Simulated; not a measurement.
```sh
dft run in.yaml --threads 2 --pin off --events-out ev --progress --plain --max-ram 4352MiB
```

```yaml
crystal:
  periodic: [false, false, false]
  atoms:
    - {symbol: C, position_ang: [0.149993, -1.984797, 0.639841]}
    - {symbol: C, position_ang: [0.582399, 0.428863, -0.275339]}
    - {symbol: C, position_ang: [0.351492, -0.831806, 0.120953]}
    - {symbol: N, position_ang: [-0.374488, 1.512799, -0.097248]}
    - {symbol: H, position_ang: [-1.231071, 1.311701, -0.604274]}
    - {symbol: H, position_ang: [-0.651724, 1.565309, 0.879369]}
    - {symbol: H, position_ang: [1.531938, 0.725712, -0.713358]}
    - {symbol: H, position_ang: [-0.312052, -2.771440, 0.035255]}
basis:
  gaussian: {orbitals: "def2-TZVPPD.json"}
total_charge: -1
hamiltonian: {xc: r2scan, dispersion: d4}
```

Work out the structure from the coordinates.

It has 8 atoms: 3 carbon, 4 hydrogen and 1 nitrogen (C3H4N(-)). Coordination: 1 C bent; 1 C trigonal planar; 1 C linear; 1 N trigonal pyramidal.

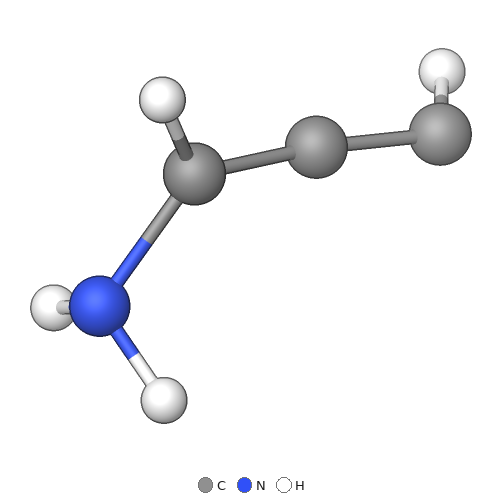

Timing: the r2SCAN-D4/def2-TZVPPD run behind this (8 atoms in its input) took 5 s of wall time on 2 threads of Arm Neoverse V2. The host was shared with other jobs. The program was a development build.
